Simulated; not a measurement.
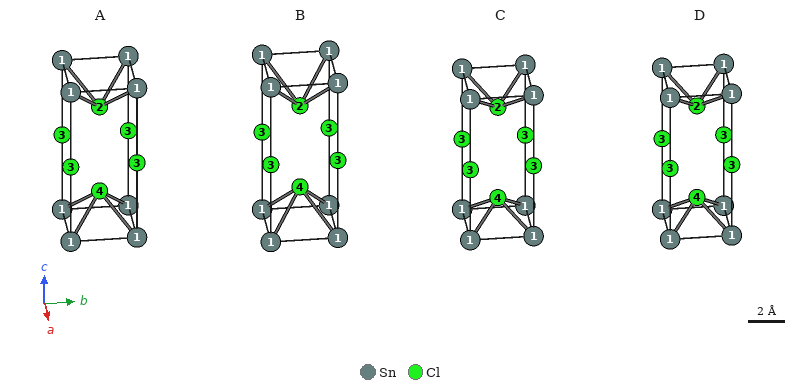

4 geometries from one relaxation of solid SnCl3 (a generated structure, set up in P4/mmm) (coarse preliminary run), in shuffled order. A ball-and-stick model of the cell of the calculation, seen from a free direction.

Method: DFT PBE, scalar-relativistic, plane waves, PAW. (plane-wave cutoff 420 eV; k-point mesh 4 × 4 × 2; occupations gaussian; smearing width 0.1 eV; no spin polarisation; cell and atoms relaxed; force threshold 0.04 eV/Å; at most 70 steps)

Order the frames from highest to lowest energy.

Answer. B, A, C, D. They are steps 0, 1, 3, 6, at +598 meV per atom, +339 meV per atom, +10.4 meV per atom relative to the last. Over 5 accepted moves (6 points after the start) the energy falls by 598 meV per atom. Largest force component: 1.8 eV/Å at the start, 0.015 eV/Å at the end. The pressure goes from −5.80 to 0.02 GPa. The SCF was repeated once at an unchanged geometry on a basis and grid sized afresh for the cell, which shifted the energy by 0.3 meV per atom at most. The largest moves relative to the cell, 0.56 Å, are those of Cl2 and Cl4. Cl2 goes along +c. Sn stays in place. The drawn cell changes as follows: a = b 3.830 → 3.521 Å (−8.1 %), c 10.015 → 9.175 Å (−8.4 %); the volume changes by −22.6 %. Near-neighbour distances that change, for instance: Sn1–Cl2 3.607 → 2.971 Å. The space group stays P4/mmm (No. 123).

Limits of the set-up: the k-point mesh may be coarse for a cell with partly filled bands; an odd number of electrons was run without spin polarisation, which fails if the electron would localise.

The PBE cell relaxation behind this (4 atoms in its input) took 11 s (wall time) on one thread of Intel Xeon 6975P-C (Granite Rapids), with a peak memory of 0.41 GiB. Launch command: `dft run input.yaml --threads 1 --pin off --max-ram 2560MiB --backend cpu --events-out ev --progress --plain --runs-dir out`. The host was shared with other jobs. The program was a development build.
